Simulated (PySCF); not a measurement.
# C₂H₈BPS: core binding energies at several levels of theory

How much do the core binding energies of C₂H₈BPS (`CSB(C)P`) depend on the level of theory, and what does each level cost?

The runs use PySCF 2.14.0, with density-fitted response routines of our own; the level of theory stands in each step. All values are computed, except where a source is named. Atoms are numbered from 0 throughout.

## (1) The molecule as given

13 atoms, charge 0, multiplicity 1; geometry from: GFN2-xTB. The atoms were then displaced at random by about 0.01 Å, so the start is not that level's minimum.

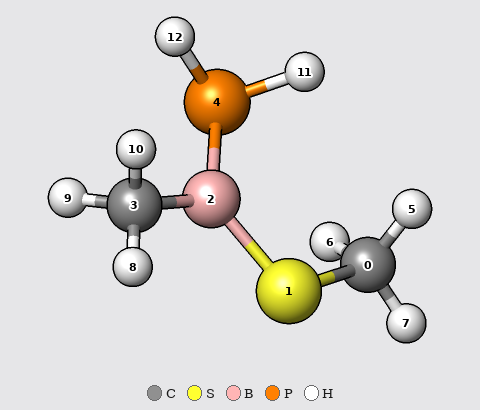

As it starts; carbon grey, sulfur yellow, boron pink, phosphorus orange, hydrogen white, atoms numbered.

## (2) Optimising the geometry at PBE0-D3(BJ)/def2-SVP

What the job is given:

```
{"job": {"xc": "PBE0", "basis": "def2-SVP", "d3": "d3bj", "grid": 1, "shake": 0.01, "kind": "geom"}, "charge": 0, "multiplicity": 1}
C      2.352380    -0.083640     0.029630
S      0.936820    -1.135910     0.529440
B     -0.534440    -0.266210     0.003530
C     -1.880080    -0.958310     0.249380
P     -0.422950     1.374680    -0.969470
H      2.375570     0.810670     0.679930
H      2.201520     0.254550    -1.004960
H      3.252840    -0.642230     0.117810
H     -1.826980    -1.946800     0.711550
H     -2.466320    -1.060930    -0.673670
H     -2.555870    -0.369310     0.920940
H      0.261970     2.131190    -0.004860
H     -1.688630     1.875350    -0.599570
```

The run is started by

```bash
> OMP_NUM_THREADS=1 python probes_run.py task.json out
```

This one command runs all jobs of the session in turn.

Log:

```text
step   0  E = -844.75477812  max force = 0.032414
step   1  E = -844.75777555  max force = 0.007507
step   2  E = -844.75809768  max force = 0.001219
step   3  E = -844.75819143  max force = 0.000834
step   4  E = -844.75821789  max force = 0.000344
step   5  E = -844.75824391  max force = 0.000696
step   6  E = -844.75825933  max force = 0.000476
step   7  E = -844.75826617  max force = 0.000150
optimisation converged
```

Run time: 39 s. Hardware: 1 thread of Arm Neoverse V2, shared host; peak memory 0.51 GiB.

Along the way:

| step | energy from step 0 (eV) | largest force component (eV/Å) |
| --- | --- | --- |
| 0 | 0.0000 | 1.6668 |
| 1 | -0.0816 | 0.3860 |
| 2 | -0.0903 | 0.0627 |
| 3 | -0.0929 | 0.0429 |
| 4 | -0.0936 | 0.0177 |
| 5 | -0.0943 | 0.0358 |
| 6 | -0.0947 | 0.0245 |
| 7 | -0.0949 | 0.0077 |

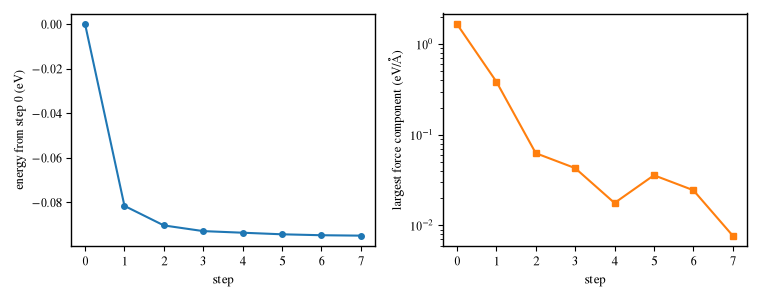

Energy and largest force along the relaxation.

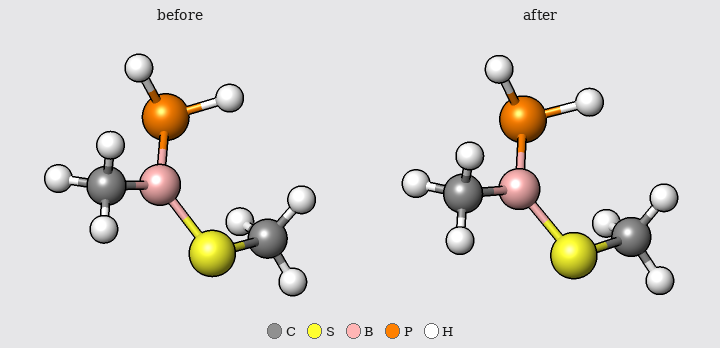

The geometry before (left) and after (right).

Close pairs (by a distance rule), those that changed most:

| bond | before (Å) | after (Å) | change (Å) |
| --- | --- | --- | --- |
| B2–C3 | 1.533 | 1.573 | +0.040 |
| C0–H7 | 1.063 | 1.098 | +0.035 |
| C0–S1 | 1.833 | 1.813 | -0.020 |
| P4–H11 | 1.404 | 1.424 | +0.020 |
| C3–H10 | 1.120 | 1.104 | -0.016 |
| P4–H12 | 1.410 | 1.424 | +0.014 |
| B2–P4 | 1.911 | 1.920 | +0.009 |
| C3–H8 | 1.092 | 1.100 | +0.008 |

The next job starts from the end point, and lists it.

| at the end point | value |
| --- | --- |
| point group (found at 0.08 Å tolerance) | C1 |
| rotational constants (GHz, main isotopes) | 3.513, 2.352, 1.447 |
| dipole moment (D) | 0.99 |

## (3) Core-electron binding energies: SCAN, X2C

What the job is given:

```
{"job": {"kind": "xps"}, "charge": 0, "multiplicity": 1}
C      2.321188     0.013661     0.123882
S      0.950883    -1.102708     0.527745
B     -0.539239    -0.290541    -0.020319
C     -1.890977    -1.067528     0.190231
P     -0.490276     1.364781    -0.991233
H      2.311485     0.899534     0.774079
H      2.274908     0.326964    -0.928855
H      3.254081    -0.540724     0.290767
H     -1.761412    -2.097062     0.556122
H     -2.472783    -1.102710    -0.746112
H     -2.517458    -0.523153     0.917862
H      0.319362     2.142046    -0.114140
H     -1.738926     1.896296    -0.558601
```

Level: delta-SCF UKS SCAN, pcX-2 on the ionised atom, pcseg-1 elsewhere, spin-free X2C.

Log:

```text
ground state, core basis on atom 0 (C), 149 functions
  cycle   1  E = -847.08705566  |g| = 4.46e-01
  cycle   2  E = -847.05794944  |g| = 5.42e-01
  cycle   3  E = -847.14343204  |g| = 6.41e-02
  cycle   4  E = -847.14436810  |g| = 3.74e-02
  cycle   5  E = -847.14480709  |g| = 1.01e-02
  cycle   6  E = -847.14483687  |g| = 2.70e-03
  cycle   7  E = -847.14483901  |g| = 1.03e-03
  cycle   8  E = -847.14483822  |g| = 2.13e-04
  E(ground) = -847.18553386 Eh
hole in C 1s of atom 0
  cycle   1  E = -835.86171145  |g| = 1.50e+00
  cycle   2  E = -834.35126767  |g| = 2.15e+00
  cycle   3  E = -836.20896091  |g| = 5.83e-01
  cycle   4  E = -836.34071888  |g| = 3.73e-01
  cycle   5  E = -836.43364674  |g| = 8.53e-02
  cycle   6  E = -836.43662459  |g| = 3.31e-02
  cycle   7  E = -836.43732949  |g| = 1.35e-02
  cycle   8  E = -836.43746214  |g| = 3.94e-03
  cycle   9  E = -836.43747537  |g| = 1.59e-03
  cycle  10  E = -836.43747875  |g| = 7.95e-04
  cycle  11  E = -836.43747945  |g| = 3.94e-04
  E(ion) = -836.47910189 Eh   <S^2> = 0.7740   hole on atom = 1.000   binding energy = 291.337 eV
ground state, core basis on atom 1 (S), 160 functions
  cycle   1  E = -847.29290705  |g| = 4.05e-01
  cycle   2  E = -847.29255069  |g| = 5.17e-02
  cycle   3  E = -847.29125159  |g| = 8.36e-02
  cycle   4  E = -847.29331592  |g| = 7.60e-03
  cycle   5  E = -847.29332108  |g| = 5.28e-03
  cycle   6  E = -847.29332989  |g| = 3.56e-04
  E(ground) = -847.32044259 Eh
hole in S 1s of atom 1
  cycle   1  E = -755.05244167  |g| = 5.08e+00
  cycle   2  E = -753.71497247  |g| = 2.58e+00
  cycle   3  E = -745.43224486  |g| = 3.04e+00
  cycle   4  E = -756.26168706  |g| = 1.99e-01
  cycle   5  E = -756.26626613  |g| = 1.40e-01
  cycle   6  E = -756.27816755  |g| = 4.03e-02
  cycle   7  E = -756.27897035  |g| = 1.31e-02
  cycle   8  E = -756.27908055  |g| = 5.03e-03
  cycle   9  E = -756.27909446  |g| = 2.26e-03
  cycle  10  E = -756.27910038  |g| = 4.59e-04
  E(ion) = -756.29767374 Eh   <S^2> = 0.7516   hole on atom = 1.000   binding energy = 2476.856 eV
hole in S 2p of atom 1
  cycle   1  E = -840.60551737  |g| = 1.52e+00
  cycle   2  E = -839.09346407  |g| = 1.80e+00
  cycle   3  E = -840.58613197  |g| = 8.03e-01
  cycle   4  E = -841.04619527  |g| = 1.42e-01
  cycle   5  E = -841.03425478  |g| = 1.90e-01
  cycle   6  E = -841.05663517  |g| = 3.46e-02
  cycle   7  E = -841.05737662  |g| = 1.41e-02
  cycle   8  E = -841.05752850  |g| = 3.06e-03
  cycle   9  E = -841.05753406  |g| = 1.63e-03
  cycle  10  E = -841.05753743  |g| = 6.89e-04
  cycle  11  E = -841.05753756  |g| = 3.05e-04
  E(ion) = -841.09101793 Eh   <S^2> = 0.7552   hole on atom = 1.001   binding energy = 169.511 eV
  2p3/2 = 168.962 eV   2p1/2 = 170.199 eV
ground state, core basis on atom 2 (B), 149 functions
  cycle   1  E = -847.13741662  |g| = 5.40e-02
  cycle   2  E = -847.13687997  |g| = 5.18e-02
  cycle   3  E = -847.13761398  |g| = 2.11e-02
  cycle   4  E = -847.13775037  |g| = 6.79e-03
  cycle   5  E = -847.13776523  |g| = 1.03e-03
  cycle   6  E = -847.13776585  |g| = 2.62e-04
  E(ground) = -847.18053161 Eh
hole in B 1s of atom 2
  cycle   1  E = -839.50853671  |g| = 1.18e+00
  cycle   2  E = -837.74992316  |g| = 2.09e+00
  cycle   3  E = -839.81627217  |g| = 4.46e-01
  cycle   4  E = -839.83843970  |g| = 4.02e-01
  cycle   5  E = -839.92735384  |g| = 1.64e-01
  cycle   6  E = -839.94929210  |g| = 4.31e-02
  cycle   7  E = -839.95072549  |g| = 1.73e-02
  cycle   8  E = -839.95099554  |g| = 7.53e-03
  cycle   9  E = -839.95106954  |g| = 4.63e-03
  cycle  10  E = -839.95110425  |g| = 2.80e-03
  cycle  11  E = -839.95111206  |g| = 1.23e-03
  cycle  12  E = -839.95111450  |g| = 4.06e-04
  E(ion) = -839.99553508 Eh   <S^2> = 0.8442   hole on atom = 1.000   binding energy = 195.514 eV
ground state, core basis on atom 3 (C), 149 functions
  cycle   1  E = -847.14329655  |g| = 5.97e-02
  cycle   2  E = -847.14288675  |g| = 4.17e-02
  cycle   3  E = -847.14304622  |g| = 3.52e-02
  cycle   4  E = -847.14346141  |g| = 3.91e-03
  cycle   5  E = -847.14346601  |g| = 4.47e-04
  E(ground) = -847.18441458 Eh
hole in C 1s of atom 3
  cycle   1  E = -835.91776087  |g| = 1.50e+00
  cycle   2  E = -835.22043825  |g| = 1.78e+00
  cycle   3  E = -836.37806970  |g| = 4.25e-01
  cycle   4  E = -836.39475443  |g| = 3.66e-01
  cycle   5  E = -836.48111811  |g| = 5.90e-02
  cycle   6  E = -836.48248151  |g| = 3.33e-02
  cycle   7  E = -836.48325472  |g| = 8.65e-03
  cycle   8  E = -836.48330364  |g| = 3.74e-03
  cycle   9  E = -836.48331209  |g| = 1.06e-03
  cycle  10  E = -836.48331457  |g| = 4.85e-04
  E(ion) = -836.52324273 Eh   <S^2> = 0.7670   hole on atom = 1.000   binding energy = 290.105 eV
ground state, core basis on atom 4 (P), 160 functions
  cycle   1  E = -847.25730699  |g| = 3.40e-01
  cycle   2  E = -847.25712410  |g| = 3.94e-02
  cycle   3  E = -847.25648454  |g| = 6.01e-02
  cycle   4  E = -847.25762744  |g| = 6.97e-03
  cycle   5  E = -847.25763728  |g| = 4.12e-03
  cycle   6  E = -847.25764437  |g| = 4.90e-04
  E(ground) = -847.26887966 Eh
hole in P 1s of atom 4
  cycle   1  E = -767.10778763  |g| = 4.72e+00
  cycle   2  E = -765.47885255  |g| = 2.58e+00
  cycle   3  E = -760.54320023  |g| = 2.53e+00
  cycle   4  E = -768.19140992  |g| = 3.51e-01
  cycle   5  E = -768.18145149  |g| = 3.65e-01
  cycle   6  E = -768.25500649  |g| = 7.62e-02
  cycle   7  E = -768.25769096  |g| = 3.68e-02
  cycle   8  E = -768.25850503  |g| = 1.17e-02
  cycle   9  E = -768.25859005  |g| = 2.58e-03
  cycle  10  E = -768.25859424  |g| = 8.98e-04
  cycle  11  E = -768.25859331  |g| = 3.41e-04
  E(ion) = -768.27057571 Eh   <S^2> = 0.7519   hole on atom = 1.000   binding energy = 2149.653 eV
hole in P 2p of atom 4
  cycle   1  E = -841.84360933  |g| = 1.39e+00
  cycle   2  E = -840.57321746  |g| = 1.70e+00
  cycle   3  E = -841.90897075  |g| = 6.47e-01
  cycle   4  E = -842.22324853  |g| = 1.53e-01
  cycle   5  E = -842.23025681  |g| = 1.01e-01
  cycle   6  E = -842.23548139  |g| = 4.37e-02
  cycle   7  E = -842.23662416  |g| = 1.36e-02
  cycle   8  E = -842.23672279  |g| = 5.31e-03
  cycle   9  E = -842.23673851  |g| = 1.29e-03
  cycle  10  E = -842.23673963  |g| = 4.52e-04
  E(ion) = -842.25788715 Eh   <S^2> = 0.7531   hole on atom = 1.002   binding energy = 136.356 eV
  2p3/2 = 136.124 eV   2p1/2 = 137.015 eV
```

Run time: 42 s. Hardware: 1 thread of Arm Neoverse V2, shared host; peak memory 0.59 GiB.

The holes in one table. −ε is the ground-state orbital energy:

| hole | stands for | environment | ΔSCF (eV; 2p as the shell's mean) | −ε (eV) | ⟨S²⟩ |
| --- | --- | --- | --- | --- | --- |
| C1s on C0 | C0 | methyl carbon bonded to S | 291.34 | 274.7 | 0.774 |
| S1s on S1 | S1 | sulfur bonded to C, B | 2476.86 | 2415.0 | 0.752 |
| S2p on S1 | S1 | sulfur bonded to C, B | 169.37 | 158.1 | 0.755 |
| B1s on B2 | B2 | boron bonded to C, P, S | 195.51 | 180.7 | 0.844 |
| C1s on C3 | C3 | methyl carbon bonded to B | 290.11 | 273.1 | 0.767 |
| P1s on P4 | P4 | phosphorus bonded to B, 2 H | 2149.65 | 2092.5 | 0.752 |
| P2p on P4 | P4 | phosphorus bonded to B, 2 H | 136.42 | 125.5 | 0.753 |

With the spin-orbit splitting: S1 2p3/2 168.96, 2p1/2 170.20 eV; P4 2p3/2 136.12, 2p1/2 137.02 eV. The table gives each 2p level as the mean over the whole 2p shell (two parts 2p3/2, one part 2p1/2), which differs a little from the single hole in the log.

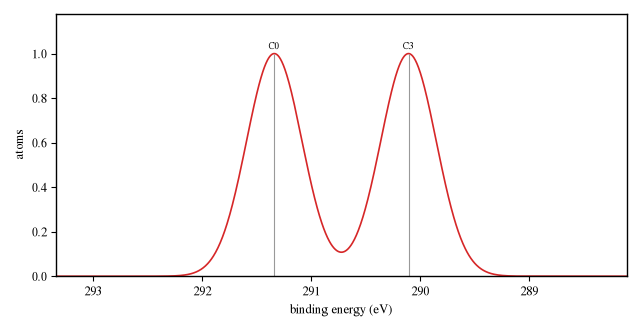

The C1s photoelectron lines, weighted by the number of atoms. Lines are broadened to a width of 0.60 eV (Gaussian).

## (4) X-ray photoelectron lines: B3LYP, X2C

Same as in step 3 but for these lines:

```diff
@@ -1,2 +1,2 @@
-{"job": {"kind": "xps"}, "charge": 0, "multiplicity": 1}
+{"job": {"kind": "xps", "xc": "B3LYP"}, "charge": 0, "multiplicity": 1}
 C      2.321188     0.013661     0.123882
```

Method: delta-SCF UKS B3LYP, pcX-2 on the ionised atom, pcseg-1 elsewhere, spin-free X2C.

Log:

```text
ground state, core basis on atom 0 (C), 149 functions
  cycle   1  E = -847.18338638  |g| = 3.52e-01
  cycle   2  E = -847.17560930  |g| = 3.95e-01
  cycle   3  E = -847.21945975  |g| = 3.84e-02
  cycle   4  E = -847.21976919  |g| = 2.27e-02
  cycle   5  E = -847.21992856  |g| = 5.99e-03
  cycle   6  E = -847.21993923  |g| = 1.07e-03
  cycle   7  E = -847.21993743  |g| = 3.47e-04
  E(ground) = -847.21947528 Eh
hole in C 1s of atom 0
  cycle   1  E = -835.94380305  |g| = 1.51e+00
  cycle   2  E = -835.05587256  |g| = 1.94e+00
  cycle   3  E = -836.44426300  |g| = 3.52e-01
  cycle   4  E = -836.48975082  |g| = 1.83e-01
  cycle   5  E = -836.51037048  |g| = 4.66e-02
  cycle   6  E = -836.51157019  |g| = 9.69e-03
  cycle   7  E = -836.51163473  |g| = 3.20e-03
  cycle   8  E = -836.51164332  |g| = 1.36e-03
  cycle   9  E = -836.51164553  |g| = 4.39e-04
  E(ion) = -836.51119583 Eh   <S^2> = 0.7620   hole on atom = 1.000   binding energy = 291.387 eV
ground state, core basis on atom 1 (S), 160 functions
  cycle   1  E = -847.35596674  |g| = 2.24e-01
  cycle   2  E = -847.35607570  |g| = 3.89e-02
  cycle   3  E = -847.35608822  |g| = 2.50e-02
  cycle   4  E = -847.35620492  |g| = 5.86e-03
  cycle   5  E = -847.35621705  |g| = 9.39e-04
  cycle   6  E = -847.35621695  |g| = 1.83e-04
  E(ground) = -847.35598838 Eh
hole in S 1s of atom 1
  cycle   1  E = -755.19741534  |g| = 5.14e+00
  cycle   2  E = -754.72990731  |g| = 2.46e+00
  cycle   3  E = -754.20148605  |g| = 1.82e+00
  cycle   4  E = -756.37402378  |g| = 2.41e-01
  cycle   5  E = -756.37064828  |g| = 2.48e-01
  cycle   6  E = -756.40993602  |g| = 3.89e-02
  cycle   7  E = -756.41091845  |g| = 1.44e-02
  cycle   8  E = -756.41102689  |g| = 3.35e-03
  cycle   9  E = -756.41103276  |g| = 9.57e-04
  cycle  10  E = -756.41103302  |g| = 2.25e-04
  E(ion) = -756.41078892 Eh   <S^2> = 0.7515   hole on atom = 1.000   binding energy = 2474.745 eV
hole in S 2p of atom 1
  cycle   1  E = -840.69733662  |g| = 1.52e+00
  cycle   2  E = -840.31359237  |g| = 1.44e+00
  cycle   3  E = -841.04932466  |g| = 3.41e-01
  cycle   4  E = -841.12778992  |g| = 1.05e-01
  cycle   5  E = -841.13470102  |g| = 4.25e-02
  cycle   6  E = -841.13576163  |g| = 9.89e-03
  cycle   7  E = -841.13581839  |g| = 3.17e-03
  cycle   8  E = -841.13582361  |g| = 9.77e-04
  cycle   9  E = -841.13582665  |g| = 3.56e-04
  E(ion) = -841.13558817 Eh   <S^2> = 0.7528   hole on atom = 1.001   binding energy = 169.266 eV
  2p3/2 = 168.765 eV   2p1/2 = 169.989 eV
ground state, core basis on atom 2 (B), 149 functions
  cycle   1  E = -847.21418496  |g| = 3.28e-02
  cycle   2  E = -847.21414471  |g| = 1.72e-02
  cycle   3  E = -847.21416640  |g| = 1.50e-02
  cycle   4  E = -847.21423644  |g| = 1.39e-03
  cycle   5  E = -847.21423750  |g| = 2.94e-04
  E(ground) = -847.21376434 Eh
hole in B 1s of atom 2
  cycle   1  E = -839.57004689  |g| = 1.18e+00
  cycle   2  E = -838.11885794  |g| = 1.98e+00
  cycle   3  E = -839.92234717  |g| = 3.89e-01
  cycle   4  E = -839.97702008  |g| = 2.55e-01
  cycle   5  E = -840.01477115  |g| = 7.36e-02
  cycle   6  E = -840.01877649  |g| = 1.74e-02
  cycle   7  E = -840.01900431  |g| = 6.34e-03
  cycle   8  E = -840.01905334  |g| = 2.80e-03
  cycle   9  E = -840.01907842  |g| = 1.61e-03
  cycle  10  E = -840.01909228  |g| = 7.75e-04
  cycle  11  E = -840.01909469  |g| = 2.50e-04
  E(ion) = -840.01864815 Eh   <S^2> = 0.7858   hole on atom = 1.000   binding energy = 195.789 eV
ground state, core basis on atom 3 (C), 149 functions
  cycle   1  E = -847.21891823  |g| = 4.15e-02
  cycle   2  E = -847.21891462  |g| = 1.22e-02
  cycle   3  E = -847.21891583  |g| = 1.13e-02
  cycle   4  E = -847.21894933  |g| = 3.61e-04
  cycle   5  E = -847.21894967  |g| = 1.52e-04
  E(ground) = -847.21857324 Eh
hole in C 1s of atom 3
  cycle   1  E = -835.99554141  |g| = 1.51e+00
  cycle   2  E = -835.49997763  |g| = 1.69e+00
  cycle   3  E = -836.50364950  |g| = 3.10e-01
  cycle   4  E = -836.52622117  |g| = 2.08e-01
  cycle   5  E = -836.55382823  |g| = 2.76e-02
  cycle   6  E = -836.55424899  |g| = 8.46e-03
  cycle   7  E = -836.55429900  |g| = 2.45e-03
  cycle   8  E = -836.55430253  |g| = 1.18e-03
  cycle   9  E = -836.55430459  |g| = 3.98e-04
  E(ion) = -836.55386256 Eh   <S^2> = 0.7593   hole on atom = 1.000   binding energy = 290.202 eV
ground state, core basis on atom 4 (P), 160 functions
  cycle   1  E = -847.31410276  |g| = 1.92e-01
  cycle   2  E = -847.31421343  |g| = 3.33e-02
  cycle   3  E = -847.31424350  |g| = 1.76e-02
  cycle   4  E = -847.31428516  |g| = 4.81e-03
  cycle   5  E = -847.31429367  |g| = 8.43e-04
  cycle   6  E = -847.31429311  |g| = 1.69e-04
  E(ground) = -847.31417873 Eh
hole in P 1s of atom 4
  cycle   1  E = -767.23589112  |g| = 4.76e+00
  cycle   2  E = -767.46330074  |g| = 2.13e+00
  cycle   3  E = -768.01853783  |g| = 7.77e-01
  cycle   4  E = -768.31003155  |g| = 3.18e-01
  cycle   5  E = -768.36786920  |g| = 1.36e-01
  cycle   6  E = -768.37908305  |g| = 2.67e-02
  cycle   7  E = -768.37946053  |g| = 1.08e-02
  cycle   8  E = -768.37952471  |g| = 2.27e-03
  cycle   9  E = -768.37952814  |g| = 4.53e-04
  E(ion) = -768.37950554 Eh   <S^2> = 0.7517   hole on atom = 1.000   binding energy = 2147.922 eV
hole in P 2p of atom 4
  cycle   1  E = -841.92674035  |g| = 1.37e+00
  cycle   2  E = -841.83608834  |g| = 1.15e+00
  cycle   3  E = -842.25653744  |g| = 2.74e-01
  cycle   4  E = -842.29789251  |g| = 1.33e-01
  cycle   5  E = -842.30860364  |g| = 4.59e-02
  cycle   6  E = -842.30983510  |g| = 9.45e-03
  cycle   7  E = -842.30988406  |g| = 1.97e-03
  cycle   8  E = -842.30988592  |g| = 8.88e-04
  cycle   9  E = -842.30988743  |g| = 1.83e-04
  E(ion) = -842.30989493 Eh   <S^2> = 0.7523   hole on atom = 1.002   binding energy = 136.173 eV
  2p3/2 = 135.941 eV   2p1/2 = 136.827 eV
```

It took 51 s on 1 thread of Arm Neoverse V2, shared host; peak memory 0.7 GiB.

The holes in one table. −ε is the ground-state orbital energy:

| hole | stands for | environment | ΔSCF (eV; 2p as the shell's mean) | −ε (eV) | ⟨S²⟩ |
| --- | --- | --- | --- | --- | --- |
| C1s on C0 | C0 | methyl carbon bonded to S | 291.39 | 277.9 | 0.762 |
| S1s on S1 | S1 | sulfur bonded to C, B | 2474.74 | 2425.2 | 0.752 |
| S2p on S1 | S1 | sulfur bonded to C, B | 169.17 | 160.4 | 0.753 |
| B1s on B2 | B2 | boron bonded to C, P, S | 195.79 | 184.3 | 0.786 |
| C1s on C3 | C3 | methyl carbon bonded to B | 290.20 | 276.5 | 0.759 |
| P1s on P4 | P4 | phosphorus bonded to B, 2 H | 2147.92 | 2101.9 | 0.752 |
| P2p on P4 | P4 | phosphorus bonded to B, 2 H | 136.24 | 127.7 | 0.752 |

With the spin-orbit splitting: S1 2p3/2 168.76, 2p1/2 169.99 eV; P4 2p3/2 135.94, 2p1/2 136.83 eV. The table gives each 2p level as the mean over the whole 2p shell (two parts 2p3/2, one part 2p1/2), which differs a little from the single hole in the log.

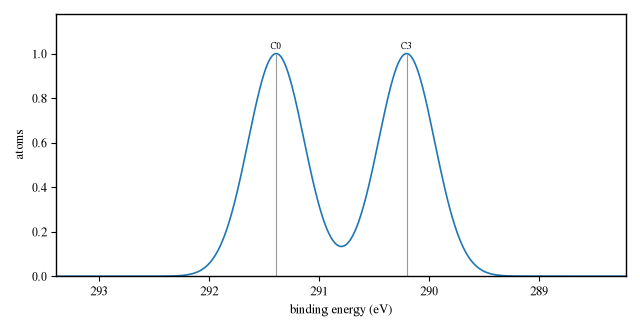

The C1s photoelectron lines, weighted by the number of atoms. Lines are broadened to a width of 0.60 eV (Gaussian).

[end of part 1 of 4]
